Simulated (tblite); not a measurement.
## Geometry relaxation of C6H14GaNO

System: C6H14GaNO.
Method: GFN2-xTB geometry optimisation, gas phase (tblite 0.8.0).

It belongs to a series of runs on one base structure; here: H on Ga replaced by CH=NMe.

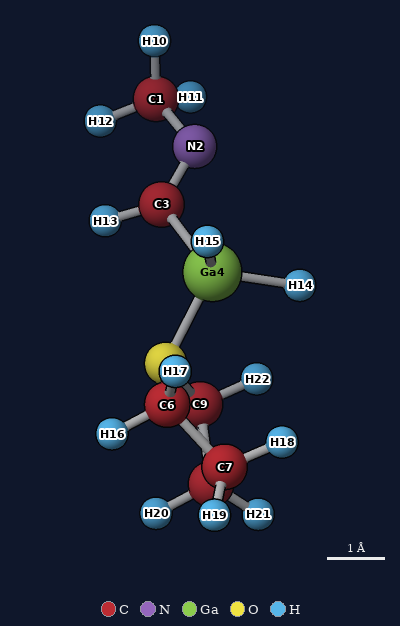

*The starting structure (ball-and-stick view, seen at an oblique angle; atoms are numbered from 1 in the order of the input). Sticks mark near contacts.*

Bond lengths as drawn: C–C 1.51 to 1.52 Å, C–Ga 1.99 Å, C–H 1.08 to 1.12 Å, C–N 1.26 to 1.44 Å, C–O 1.37 to 1.39 Å, Ga–H 1.60 to 1.62 Å and Ga–O 1.82 Å.

**Results in brief**

```csv
quantity,value
outcome,converged
total energy,−765.8463 eV
hardware,"1 CPU thread, shared host"
wall time,1.3 s
peak memory,0.18 GiB
```

**Input**
```
{"job": {"kind": "relax", "xc": "GFN2-xTB", "basis": "xTB"}, "charge": 0, "multiplicity": 1}
C      4.500500     0.358900    -0.234100
N      3.266200     0.122300     0.474500
C      2.188500     0.564200    -0.014000
Ga     0.456300     0.265800     0.926900
O     -0.866700     0.451000    -0.315200
C     -2.065000     0.882100     0.184900
C     -2.997600    -0.307800     0.222100
C     -2.540100    -1.006500    -1.047900
C     -1.041800    -0.777400    -0.934200
H      5.211300     0.862400     0.441700
H      4.950400    -0.632000    -0.484300
H      4.339200     0.897100    -1.175800
H      2.135300     1.119500    -0.939200
H      0.372700    -1.258500     1.478700
H      0.206200     1.304600     2.119500
H     -2.511100     1.579500    -0.560000
H     -2.011100     1.434600     1.147700
H     -2.708900    -0.958400     1.077100
H     -4.060500    -0.016600     0.210600
H     -2.858900    -0.457600    -1.967000
H     -2.834200    -2.058000    -1.069900
H     -0.606200    -1.567000    -0.270900
H     -0.529200    -0.775100    -1.902100
```

The first line tells a small driver script what to run in tblite; the rest is the geometry in Å.

Command:
```bash
OMP_NUM_THREADS=1 python <driver script> task.json out
```

**What the program printed**
```
step      E/eV     max force
  0    -764.71440    3.171
  1    -765.05154    2.429
  2    -765.25099    1.491
  3    -765.37685    0.880
  4    -765.44691    0.693
  5    -765.48747    0.476
  6    -765.51035    0.365
  7    -765.52728    0.268
  8    -765.53825    0.244
  9    -765.54765    0.292
 10    -765.55788    0.318
 11    -765.56742    0.232
 12    -765.57508    0.194
 13    -765.58180    0.227
 14    -765.58884    0.294
 15    -765.59557    0.211
 16    -765.60116    0.153
 17    -765.60595    0.137
 18    -765.61052    0.227
 19    -765.61491    0.206
 20    -765.61910    0.151
 21    -765.62318    0.151
 22    -765.62716    0.171
 23    -765.63088    0.175
 24    -765.63415    0.113
 25    -765.63700    0.105
 26    -765.63944    0.099
 27    -765.64147    0.112
 28    -765.64311    0.081
 29    -765.64462    0.092
 30    -765.64633    0.114
 31    -765.64837    0.112
 32    -765.65047    0.099
 33    -765.65225    0.081
 34    -765.65372    0.081
 35    -765.65492    0.066
 36    -765.65596    0.075
 37    -765.65718    0.082
 38    -765.65872    0.099
 39    -765.66030    0.107
 40    -765.66164    0.080
 41    -765.66275    0.100
 42    -765.66388    0.106
 43    -765.66543    0.121
 44    -765.66857    0.117
 45    -765.67027    0.085
 46    -765.67222    0.092
 47    -765.67408    0.095
 48    -765.67612    0.102
 49    -765.67786    0.089
 50    -765.67941    0.095
 51    -765.68065    0.135
 52    -765.68223    0.101
 53    -765.68382    0.098
 54    -765.68547    0.089
 55    -765.68706    0.094
 56    -765.68920    0.097
 57    -765.69120    0.106
 58    -765.69351    0.104
 59    -765.69628    0.126
 60    -765.69972    0.128
 61    -765.70248    0.229
 62    -765.70588    0.124
 63    -765.70851    0.114
 64    -765.71300    0.129
 65    -765.71530    0.133
 66    -765.71839    0.124
 67    -765.71998    0.100
 68    -765.72154    0.115
 69    -765.72359    0.145
 70    -765.72630    0.148
 71    -765.72895    0.119
 72    -765.73159    0.123
 73    -765.73391    0.155
 74    -765.73568    0.126
 75    -765.73734    0.123
 76    -765.73894    0.115
 77    -765.74084    0.124
 78    -765.74258    0.134
 79    -765.74409    0.082
 80    -765.74577    0.102
 81    -765.74792    0.121
 82    -765.75058    0.165
 83    -765.75337    0.120
 84    -765.75605    0.131
 85    -765.75880    0.165
 86    -765.76199    0.197
 87    -765.76580    0.236
 88    -765.76978    0.179
 89    -765.77312    0.112
 90    -765.77566    0.110
 91    -765.77792    0.126
 92    -765.78040    0.188
 93    -765.78262    0.187
 94    -765.78494    0.099
 95    -765.78659    0.072
 96    -765.78760    0.078
 97    -765.78866    0.112
 98    -765.78979    0.071
 99    -765.79083    0.076
100    -765.79195    0.071
101    -765.79329    0.077
102    -765.79491    0.089
103    -765.79646    0.081
104    -765.79808    0.086
105    -765.80008    0.092
106    -765.80273    0.125
107    -765.80573    0.103
108    -765.80845    0.105
109    -765.81069    0.092
110    -765.81278    0.140
111    -765.81551    0.133
112    -765.81871    0.101
113    -765.82101    0.123
114    -765.82242    0.141
115    -765.82426    0.116
116    -765.82591    0.086
117    -765.82782    0.080
118    -765.82934    0.087
119    -765.83046    0.079
120    -765.83122    0.054
121    -765.83205    0.082
122    -765.83321    0.076
123    -765.83496    0.092
124    -765.83619    0.081
125    -765.83723    0.079
126    -765.83804    0.065
127    -765.83893    0.063
128    -765.83964    0.065
129    -765.84044    0.063
130    -765.84115    0.055
131    -765.84173    0.050
132    -765.84216    0.045
133    -765.84255    0.041
134    -765.84289    0.039
135    -765.84314    0.029
136    -765.84330    0.024
137    -765.84342    0.021
138    -765.84353    0.021
139    -765.84362    0.018
140    -765.84369    0.019
141    -765.84376    0.016
142    -765.84382    0.016
143    -765.84389    0.016
144    -765.84397    0.019
145    -765.84405    0.022
146    -765.84416    0.025
147    -765.84432    0.024
148    -765.84453    0.031
149    -765.84478    0.030
150    -765.84501    0.045
151    -765.84522    0.047
152    -765.84540    0.032
153    -765.84556    0.028
154    -765.84569    0.021
155    -765.84580    0.028
156    -765.84590    0.024
157    -765.84599    0.021
158    -765.84605    0.016
159    -765.84609    0.017
160    -765.84614    0.014
161    -765.84618    0.018
162    -765.84623    0.019
163    -765.84627    0.016
164    -765.84630    0.016
165    -765.84633    0.010
```

**Trajectory as extended XYZ (Å, eV, eV/Å), 5 of the 166 frames kept, from step=0 to step=165**
```
23
Properties=species:S:1:pos:R:3:forces:R:3 step=0 energy=-764.71440
C     4.5005    0.3589   -0.2341    0.2940  -0.7830   0.1200
N     3.2662    0.1223    0.4745    0.4480   0.0960  -0.2580
C     2.1885    0.5642   -0.0140   -0.9020  -0.4460   0.6690
Ga    0.4563    0.2658    0.9269    2.0210  -0.4360   2.2890
O    -0.8667    0.4510   -0.3152    0.6930   0.6830  -0.1540
C    -2.0650    0.8821    0.1849   -2.5940   1.8180   0.1400
C    -2.9976   -0.3078    0.2221   -0.0380  -0.4680   0.3330
C    -2.5401   -1.0065   -1.0479   -0.1180   0.3300  -0.7230
C    -1.0418   -0.7774   -0.9342    0.1200  -2.0210  -0.6120
H     5.2113    0.8624    0.4417   -0.3230  -0.0370  -0.3590
H     4.9504   -0.6320   -0.4843   -0.2780   0.5500   0.2270
H     4.3392    0.8971   -1.1758    0.1860   0.2500   0.0570
H     2.1353    1.1195   -0.9392    0.6890   0.5720  -1.0790
H     0.3727   -1.2585    1.4787   -0.2530   0.4280   0.0270
H     0.2062    1.3046    2.1195   -0.2370  -0.1520  -0.2910
H    -2.5111    1.5795   -0.5600    0.1090   0.2040   0.1640
H    -2.0111    1.4346    1.1477    0.3830  -0.4080  -0.3450
H    -2.7089   -0.9584    1.0771   -0.5310   0.3650  -0.2640
H    -4.0605   -0.0166    0.2106    0.4950  -0.2760   0.2500
H    -2.8589   -0.4576   -1.9670   -0.3000  -0.5410   0.6280
H    -2.8342   -2.0580   -1.0699    0.1190   0.2260  -0.2410
H    -0.6062   -1.5670   -0.2709   -0.0250   0.1080  -0.5710
H    -0.5292   -0.7751   -1.9021    0.0410  -0.0620  -0.0070
23
Properties=species:S:1:pos:R:3:forces:R:3 step=41 energy=-765.66275
C     4.5520    0.2868   -0.2181   -0.0050  -0.0070  -0.0210
N     3.2789    0.1279    0.4308    0.0260   0.0210  -0.0180
C     2.2440    0.6497   -0.0949    0.0150   0.0270  -0.0050
Ga    0.7831    0.2686    1.2030    0.0040  -0.0040   0.0140
O    -0.9218    0.2891   -0.0510    0.0160   0.0510  -0.0080
C    -2.1926    0.8782    0.2042    0.0110   0.0040  -0.0100
C    -3.1477   -0.3048    0.1656    0.0290  -0.0050   0.0020
C    -2.5981   -1.0802   -1.0354   -0.0630  -0.0270   0.0100
C    -1.0980   -0.7405   -1.0283   -0.0990  -0.0130   0.0040
H     5.2389    0.8137    0.4481   -0.0760  -0.0310   0.0260
H     4.9774   -0.6985   -0.4165   -0.0260  -0.0030   0.0210
H     4.4607    0.8464   -1.1616    0.0830  -0.0090  -0.0090
H     2.3678    1.2221   -1.0407   -0.0300   0.0140  -0.0210
H     0.7137   -1.1659    1.7829    0.0080  -0.0170  -0.0130
H     0.1979    1.3864    2.1241    0.0190   0.0130   0.0340
H    -2.4262    1.5986   -0.5898   -0.0090   0.0250  -0.0100
H    -2.1366    1.3897    1.1652    0.0170  -0.0130   0.0040
H    -3.0342   -0.8873    1.0804   -0.0190  -0.0160   0.0050
H    -4.1887   -0.0105    0.0494    0.0460  -0.0180  -0.0210
H    -3.0662   -0.7271   -1.9536    0.0140   0.0200  -0.0380
H    -2.7779   -2.1479   -0.9537    0.0210  -0.0590   0.0240
H    -0.4705   -1.5867   -0.7348    0.0200   0.0010   0.0420
H    -0.7605   -0.3808   -2.0062   -0.0040   0.0450  -0.0110
23
Properties=species:S:1:pos:R:3:forces:R:3 step=82 energy=-765.75058
C     4.4080    0.1902   -0.0093    0.0640   0.0060  -0.0350
N     3.0089    0.3277    0.3022    0.1340  -0.0430   0.0060
C     2.1919    0.9235   -0.4902   -0.1620   0.0310  -0.0030
Ga    0.9665    0.2741    0.9375   -0.0160   0.0600  -0.0040
O    -0.9713    0.3361    0.0583    0.0250  -0.0230  -0.0260
C    -2.2618    0.8727    0.2953    0.0260   0.0310  -0.0070
C    -3.2007   -0.3262    0.1598    0.0010   0.0340   0.0320
C    -2.4903   -1.2099   -0.8788   -0.0160   0.0070   0.0310
C    -1.1126   -0.5520   -1.0416   -0.0200  -0.0140  -0.0310
H     5.0196    0.5818    0.8061   -0.0740  -0.0120   0.0090
H     4.6244   -0.8760   -0.1111    0.0490   0.0260   0.0400
H     4.6763    0.6998   -0.9460   -0.0560   0.0110   0.0540
H     2.5937    1.3897   -1.4082    0.0380  -0.0650  -0.0270
H     0.8576   -1.2452    1.1538    0.0470  -0.0270   0.0300
H     0.6626    1.2483    2.0967    0.0460  -0.0460   0.0070
H    -2.4772    1.6282   -0.4700   -0.0520   0.0520  -0.0160
H    -2.2648    1.3361    1.2816    0.0240  -0.0140   0.0000
H    -3.2771   -0.8403    1.1169   -0.0170  -0.0280  -0.0150
H    -4.1943   -0.0256   -0.1610   -0.0410   0.0030   0.0200
H    -3.0222   -1.2290   -1.8274   -0.0230  -0.0080  -0.0170
H    -2.3935   -2.2300   -0.5174   -0.0070  -0.0530   0.0070
H    -0.2875   -1.2712   -1.0038    0.0050   0.1060  -0.0280
H    -1.0608    0.0241   -1.9741    0.0240  -0.0320  -0.0280
23
Properties=species:S:1:pos:R:3:forces:R:3 step=124 energy=-765.83619
C     4.4581    0.3450    0.2566    0.0100   0.0010   0.0010
N     3.0264    0.2065    0.2808    0.0440   0.0150   0.0070
C     2.2908    0.4886   -0.7351    0.0080   0.0690  -0.0420
Ga    0.9520    0.0694    0.6628   -0.0200   0.0030   0.0090
O    -0.9672    0.4360   -0.2079    0.0120   0.0250   0.0350
C    -2.1842    0.8819    0.3721    0.0500   0.0250  -0.0160
C    -3.1484   -0.3094    0.2763    0.0060   0.0260  -0.0030
C    -2.5209   -1.2061   -0.8071   -0.0180  -0.0240  -0.0130
C    -1.3300   -0.3826   -1.3069   -0.0200  -0.0030   0.0470
H     4.7550    0.9911    1.0835    0.0370   0.0140   0.0080
H     4.9202   -0.6306    0.4145   -0.0220  -0.0320   0.0230
H     4.8188    0.7671   -0.6908   -0.0500  -0.0070   0.0080
H     2.7919    0.8517   -1.6504   -0.0120  -0.0240  -0.0220
H     0.7259   -1.4237    0.9420    0.0170  -0.0560   0.0150
H     0.7597    1.1127    1.7751   -0.0280  -0.0080   0.0110
H    -2.5542    1.7379   -0.2100   -0.0230  -0.0240   0.0380
H    -1.9733    1.1981    1.3956    0.0120  -0.0080  -0.0470
H    -3.2086   -0.8379    1.2257    0.0020   0.0170   0.0050
H    -4.1464    0.0280    0.0026   -0.0100  -0.0320   0.0090
H    -3.2189   -1.4279   -1.6116    0.0140  -0.0170  -0.0120
H    -2.1774   -2.1463   -0.3746    0.0150   0.0490  -0.0120
H    -0.4530   -0.9799   -1.5736   -0.0350   0.0040  -0.0170
H    -1.6208    0.2573   -2.1502    0.0110  -0.0110  -0.0310
23
Properties=species:S:1:pos:R:3:forces:R:3 step=165 energy=-765.84633
C     4.4384    0.3163    0.2827    0.0000  -0.0020  -0.0040
N     3.0027    0.2333    0.2935    0.0080   0.0000   0.0050
C     2.2865    0.5522   -0.7260   -0.0060   0.0000  -0.0050
Ga    0.9240    0.0573    0.6251   -0.0070  -0.0060   0.0030
O    -0.9691    0.4929   -0.2790   -0.0030   0.0020   0.0040
C    -2.1672    0.8966    0.3666    0.0040   0.0070   0.0000
C    -3.1150   -0.3114    0.2911    0.0060   0.0010  -0.0040
C    -2.4709   -1.2178   -0.7735    0.0050  -0.0040  -0.0040
C    -1.3634   -0.3389   -1.3565   -0.0030  -0.0050   0.0060
H     4.7586    1.0105    1.0617    0.0020  -0.0020   0.0020
H     4.8529   -0.6647    0.5210    0.0020  -0.0030  -0.0010
H     4.8190    0.6531   -0.6899    0.0010   0.0000   0.0030
H     2.8039    0.9009   -1.6374    0.0050   0.0000  -0.0010
H     0.7145   -1.4584    0.8230    0.0020   0.0070  -0.0020
H     0.6907    1.0243    1.7979    0.0000   0.0020  -0.0020
H    -2.5837    1.7592   -0.1702   -0.0100  -0.0010  -0.0010
H    -1.9099    1.1918    1.3847   -0.0010   0.0020   0.0020
H    -3.1726   -0.8204    1.2510   -0.0020  -0.0030   0.0000
H    -4.1179    0.0019    0.0060    0.0020  -0.0050  -0.0010
H    -3.1779   -1.5421   -1.5340    0.0050   0.0040   0.0040
H    -2.0276   -2.0967   -0.3053   -0.0060   0.0010   0.0000
H    -0.4824   -0.8978   -1.6842   -0.0020   0.0070  -0.0030
H    -1.7382    0.2848   -2.1792   -0.0030  -0.0030  -0.0010
```

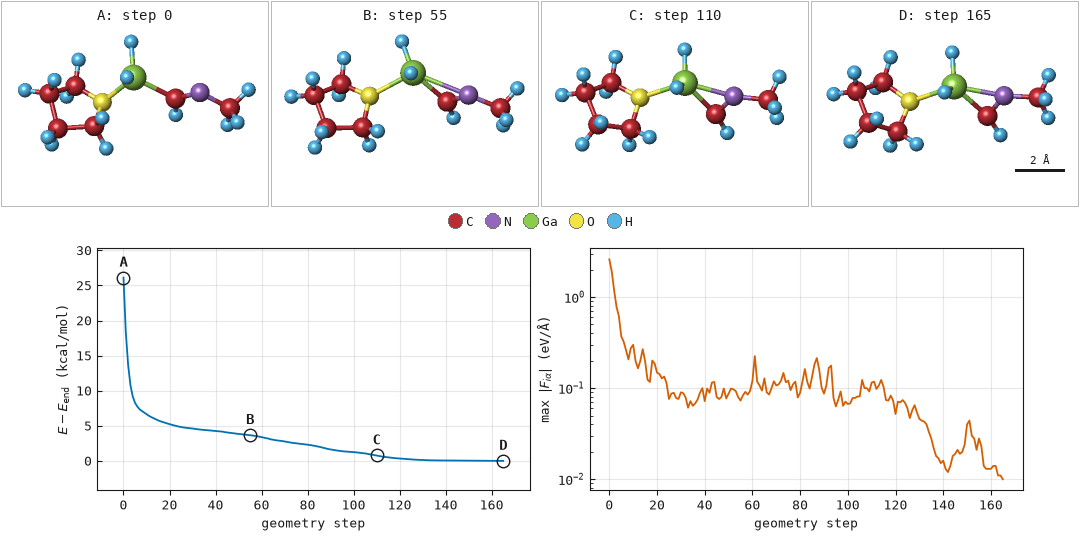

*Frames of the relaxation (ball-and-stick view, seen at a tilt) above the curves, on which the letters mark them (steps are counted from 0).*

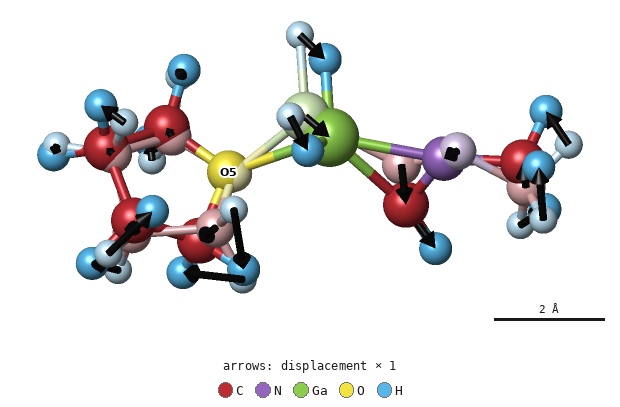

*Start (faint) and end (solid) with the displacements as black arrows, at true length (ball-and-stick view, seen at a tilt). The two geometries are laid on each other by the best rigid fit.*

Over 165 geometry steps the energy falls by 26.1 kcal/mol. The largest force component goes from 2.6 to 0.01 eV/Å. The atom that moves furthest after the best rigid fit is H23 (1.57 Å). Largest moves by element: H 1.57 Å, C 0.76 Å, Ga 0.59 Å, N 0.36 Å, O 0.11 Å. Distances before and after: N2–Ga4 2.850 → 2.112 Å, Ga4–O5 1.824 → 2.143 Å, Ga4–H14 1.623 → 1.543 Å, Ga4–H15 1.601 → 1.538 Å. New bonds form: N2–Ga4 (2.85 → 2.11 Å). Among the angles that change: Ga4–C3–H13 116.0° → 164.5°, N2–C3–Ga4 120.4° → 77.3°, O5–Ga4–H15 109.1° → 93.4°. (Atoms are counted from 1 in the order of the input.)

Hardware used: one thread of Arm Neoverse V2. The machine was shared with other jobs.
